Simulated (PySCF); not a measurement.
C6H5F2 (charge +1): geometry relaxation

System: C6H5F2, charge +1, SMILES FC1=CC=CC(=[F+])C1.
Method: PBE0-D3(BJ)/def2-SVP geometry optimisation, gas phase (PySCF 2.14.0).

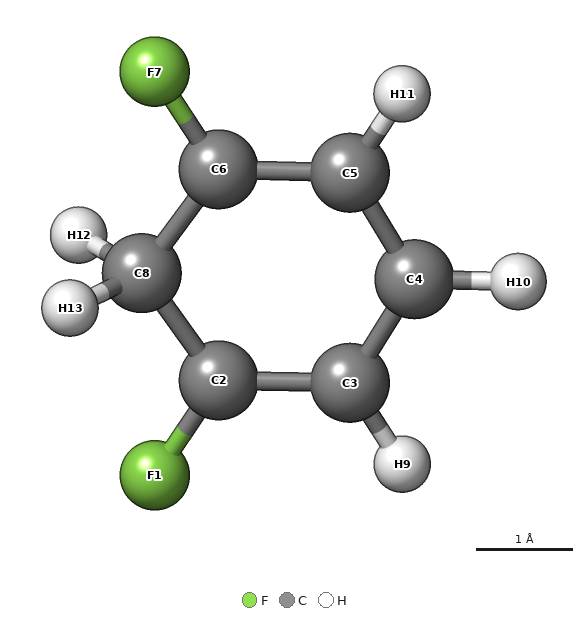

**Figure 1.** The starting structure (ball-and-stick view, seen at a tilt; atoms are numbered from 1 in the order of the input). Bond lengths as drawn: C–C 1.37 to 1.47 Å, C–F 1.31 Å and C–H 1.08 to 1.11 Å.

Input:
```
{"job": {"xc": "PBE0", "basis": "def2-SVP", "d3": "d3bj", "grid": 1, "kind": "geom"}, "charge": 1, "multiplicity": 1}
F     -2.012559    -1.748910    -0.233018
C     -1.061253    -0.857969    -0.151514
C     -1.351185     0.473266     0.002756
C     -0.302489     1.391977     0.086006
C      1.037319     1.003650     0.017904
C      1.339966    -0.324515    -0.138096
F      2.579855    -0.728319    -0.208182
C      0.312791    -1.369651    -0.234972
H     -2.379873     0.799520     0.057813
H     -0.536327     2.441082     0.208141
H      1.830397     1.734485     0.085788
H      0.482086    -2.146780     0.533701
H      0.448602    -1.960059    -1.160475
```

The first line tells a small driver script what to run in PySCF; the rest is the geometry in Å.

Launched with:
```bash
OMP_NUM_THREADS=1 python <driver script> task.json out
```

The program's output:
```
step   0  E = -430.24946922  max force = 0.014496
step   1  E = -430.24910957  max force = 0.006661
step   2  E = -430.25041223  max force = 0.002051
step   3  E = -430.25052771  max force = 0.002038
step   4  E = -430.25064209  max force = 0.002120
step   5  E = -430.25071438  max force = 0.002901
step   6  E = -430.25080645  max force = 0.002109
step   7  E = -430.25083065  max force = 0.002154
step   8  E = -430.25087797  max force = 0.000345
step   9  E = -430.25088195  max force = 0.000149
optimisation converged
```

Trajectory as extended XYZ (Å, eV, eV/Å), 8 of the 10 frames kept, from step=0 to step=9:
```
13
Properties=species:S:1:pos:R:3:forces:R:3 step=0 energy=-11707.68439
F    -2.0126   -1.7489   -0.2330    0.5926   0.4979   0.0522
C    -1.0613   -0.8580   -0.1515   -0.6176  -0.3355  -0.0299
C    -1.3512    0.4733    0.0028   -0.2380  -0.3207  -0.0349
C    -0.3025    1.3920    0.0860    0.1246  -0.5773  -0.0672
C     1.0373    1.0036    0.0179    0.3558  -0.1847  -0.0315
C     1.3400   -0.3245   -0.1381    0.6981  -0.0418  -0.0237
F     2.5799   -0.7283   -0.2082   -0.7454   0.1936   0.0538
C     0.3128   -1.3697   -0.2350   -0.0094   0.0532   0.0064
H    -2.3799    0.7995    0.0578   -0.4157   0.0654   0.0148
H    -0.5363    2.4411    0.2081   -0.0988   0.4450   0.0487
H     1.8304    1.7345    0.0858    0.3489   0.2346   0.0164
H     0.4821   -2.1468    0.5337    0.0043  -0.0421   0.2178
H     0.4486   -1.9601   -1.1605    0.0007   0.0125  -0.2231
13
Properties=species:S:1:pos:R:3:forces:R:3 step=1 energy=-11707.67461
F    -2.0189   -1.7223    0.0794   -0.1208  -0.0976  -0.1440
C    -1.0818   -0.8512   -0.0687    0.1428   0.0801   0.1796
C    -1.3515    0.4662   -0.3224   -0.0187  -0.0145  -0.0319
C    -0.2619    1.3522   -0.3942   -0.0347   0.1546   0.1404
C     1.0816    0.9849   -0.2001    0.0143   0.0196  -0.0332
C     1.3400   -0.3258    0.0967   -0.2394   0.0040   0.3425
F     2.5048   -0.7210    0.4791    0.1869  -0.0237  -0.2886
C     0.2910   -1.3608    0.0943    0.0309  -0.0583   0.0461
H    -2.3830    0.8142   -0.4058    0.0236  -0.0003  -0.0634
H    -0.4828    2.4177   -0.5334    0.0314  -0.0791  -0.1021
H     1.8848    1.7243   -0.1954   -0.0140  -0.0008  -0.0044
H     0.3748   -2.0056    0.9926   -0.0290   0.0504  -0.0290
H     0.4960   -2.0641   -0.7439    0.0266  -0.0345  -0.0120
13
Properties=species:S:1:pos:R:3:forces:R:3 step=3 energy=-11707.71320
F    -2.0104   -1.7409    0.0068    0.0074   0.0006   0.0016
C    -1.0783   -0.8504   -0.0505   -0.0195  -0.0575  -0.0474
C    -1.3596    0.4642   -0.3104    0.1001  -0.0397   0.0673
C    -0.2750    1.3573   -0.3509   -0.0452   0.1048  -0.0711
C     1.0686    0.9985   -0.1465    0.0631  -0.0640   0.1025
C     1.3405   -0.3160    0.1258   -0.0690  -0.0782  -0.0673
F     2.5387   -0.7379    0.3542    0.0167   0.0872  -0.0068
C     0.2947   -1.3534    0.1342   -0.0365   0.0166  -0.0511
H    -2.3880    0.7951   -0.4657    0.0090   0.0015  -0.0012
H    -0.4928    2.4096   -0.5586   -0.0014   0.0250   0.0063
H     1.8726    1.7357   -0.1772   -0.0134   0.0141   0.0005
H     0.3751   -2.0039    1.0267   -0.0224   0.0179   0.0298
H     0.5072   -2.0492   -0.7098    0.0112  -0.0283   0.0370
13
Properties=species:S:1:pos:R:3:forces:R:3 step=4 energy=-11707.71631
F    -2.0037   -1.7522   -0.0094   -0.0319   0.0699  -0.0294
C    -1.0771   -0.8556   -0.0623    0.0704  -0.0388   0.0233
C    -1.3542    0.4613   -0.3144   -0.0862  -0.0145   0.0120
C    -0.2775    1.3642   -0.3469    0.0240  -0.0388  -0.0358
C     1.0644    1.0024   -0.1336    0.0197  -0.0005   0.0290
C     1.3371   -0.3151    0.1225   -0.0080  -0.0264   0.0155
F     2.5401   -0.7293    0.3424   -0.0096   0.0356  -0.0054
C     0.2941   -1.3549    0.1348    0.0289   0.0046  -0.1090
H    -2.3826    0.7885   -0.4771   -0.0032   0.0054   0.0012
H    -0.4975    2.4159   -0.5565   -0.0060   0.0077   0.0239
H     1.8687    1.7393   -0.1598   -0.0016   0.0045   0.0049
H     0.3663   -1.9944    1.0364   -0.0039   0.0246   0.0303
H     0.5150   -2.0615   -0.6978    0.0071  -0.0333   0.0394
13
Properties=species:S:1:pos:R:3:forces:R:3 step=5 energy=-11707.71827
F    -2.0059   -1.7482   -0.0439    0.0361  -0.0701  -0.0157
C    -1.0697   -0.8616   -0.0839   -0.1065   0.0499   0.0459
C    -1.3544    0.4554   -0.3243    0.0414   0.0492  -0.0222
C    -0.2814    1.3637   -0.3422    0.0146  -0.0027   0.0105
C     1.0603    1.0056   -0.1174   -0.1048   0.0082  -0.0579
C     1.3361   -0.3146    0.1181    0.1051   0.1135   0.0898
F     2.5462   -0.7107    0.3329   -0.0338  -0.0911   0.0038
C     0.2986   -1.3590    0.1318    0.0406  -0.0469  -0.1492
H    -2.3833    0.7782   -0.4928    0.0017  -0.0067   0.0019
H    -0.5051    2.4169   -0.5421    0.0007  -0.0037   0.0188
H     1.8617    1.7461   -0.1328    0.0044  -0.0081   0.0069
H     0.3566   -1.9751    1.0513    0.0076   0.0302   0.0302
H     0.5335   -2.0881   -0.6766   -0.0070  -0.0216   0.0371
13
Properties=species:S:1:pos:R:3:forces:R:3 step=6 energy=-11707.72078
F    -1.9962   -1.7593   -0.0742    0.0258  -0.0325  -0.0151
C    -1.0659   -0.8658   -0.1009   -0.0480   0.0332   0.0293
C    -1.3541    0.4522   -0.3331   -0.0123   0.0473  -0.0280
C    -0.2867    1.3671   -0.3386    0.0125  -0.0832   0.0576
C     1.0539    1.0090   -0.1085    0.0182   0.0598  -0.0550
C     1.3381   -0.3109    0.1184    0.0133   0.0300   0.0550
F     2.5466   -0.7123    0.3324   -0.0254  -0.0078   0.0022
C     0.3030   -1.3579    0.1266    0.0118  -0.0417  -0.1084
H    -2.3836    0.7710   -0.5050   -0.0041  -0.0069  -0.0016
H    -0.5138    2.4219   -0.5260    0.0056  -0.0136   0.0025
H     1.8524    1.7526   -0.1154    0.0091  -0.0008   0.0062
H     0.3504   -1.9525    1.0616    0.0067   0.0194   0.0280
H     0.5491   -2.1067   -0.6592   -0.0131  -0.0031   0.0274
13
Properties=species:S:1:pos:R:3:forces:R:3 step=8 energy=-11707.72273
F    -1.9780   -1.7809   -0.1391   -0.0010  -0.0012  -0.0057
C    -1.0599   -0.8747   -0.1348    0.0056  -0.0010  -0.0022
C    -1.3562    0.4445   -0.3497   -0.0064   0.0005   0.0036
C    -0.2944    1.3650   -0.3246    0.0044  -0.0120  -0.0065
C     1.0485    1.0174   -0.0944    0.0178   0.0079  -0.0032
C     1.3393   -0.3032    0.1205   -0.0114  -0.0141  -0.0026
F     2.5467   -0.7035    0.3410   -0.0009   0.0153   0.0041
C     0.3093   -1.3560    0.1172   -0.0069  -0.0032   0.0169
H    -2.3855    0.7583   -0.5315   -0.0003  -0.0003  -0.0016
H    -0.5282    2.4208   -0.4957    0.0005  -0.0006  -0.0003
H     1.8412    1.7672   -0.0861    0.0003   0.0011   0.0048
H     0.3361   -1.9081    1.0809    0.0022   0.0034   0.0005
H     0.5744   -2.1382   -0.6256   -0.0038   0.0043  -0.0079
13
Properties=species:S:1:pos:R:3:forces:R:3 step=9 energy=-11707.72283
F    -1.9788   -1.7804   -0.1386    0.0018  -0.0015  -0.0015
C    -1.0604   -0.8746   -0.1336   -0.0004   0.0022  -0.0037
C    -1.3561    0.4445   -0.3501   -0.0007   0.0004  -0.0002
C    -0.2935    1.3643   -0.3271    0.0010  -0.0029   0.0021
C     1.0493    1.0169   -0.0955    0.0024   0.0028  -0.0025
C     1.3388   -0.3034    0.1224   -0.0013   0.0003   0.0003
F     2.5460   -0.7022    0.3462   -0.0025   0.0018   0.0049
C     0.3086   -1.3561    0.1188   -0.0005  -0.0053   0.0077
H    -2.3852    0.7588   -0.5321    0.0003  -0.0005  -0.0032
H    -0.5269    2.4200   -0.4996    0.0004  -0.0005  -0.0027
H     1.8421    1.7666   -0.0865    0.0002   0.0003   0.0015
H     0.3363   -1.9103    1.0811    0.0008   0.0014  -0.0004
H     0.5730   -2.1357   -0.6271   -0.0014   0.0016  -0.0025
```

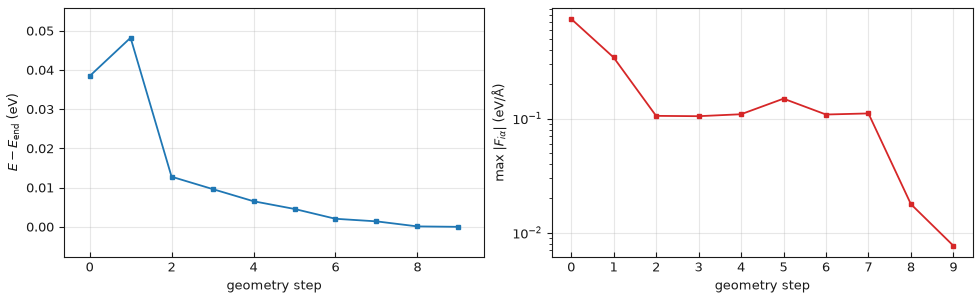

**Figure 2.** Progress of the relaxation, step by step (steps are counted from 0).

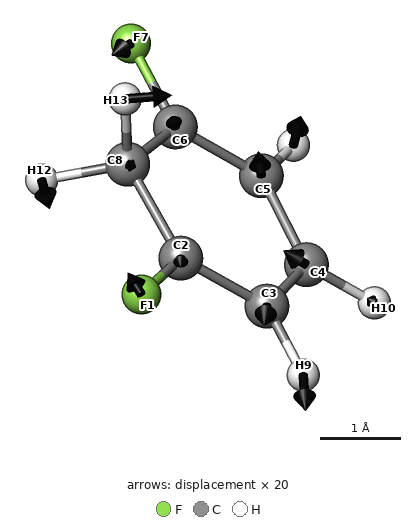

**Figure 3.** The starting structure with the displacements as black arrows, magnified 20 times (ball-and-stick view, seen at a tilt). The two geometries are laid on each other by the best rigid fit. After 9 geometry steps the energy has fallen by 0.038 eV. Largest force component: 0.75 eV/Å at the start, 0.0077 eV/Å at the end. The atom that moves furthest after the best rigid fit is H13 (0.030 Å). Largest moves by element: H 0.030 Å, C 0.020 Å, F 0.018 Å. Among the contacts that change: C6–F7 1.306 → 1.291 Å, C3–H9 1.081 → 1.091 Å, C3–C4 1.397 → 1.406 Å, C8–H12 1.106 → 1.111 Å. Among the angles that change: H12–C8–H13 100.8° → 103.0°. (Atoms are counted from 1 in the order of the input.)

Results in brief:

- outcome: converged
- total energy: −430.250882 hartree
- point group: C2v
- hardware: 1 CPU thread, shared host
- wall time: 74 s
- peak memory: 0.95 GiB

Hardware used: one thread of Arm Neoverse V1. The machine was shared with other jobs.
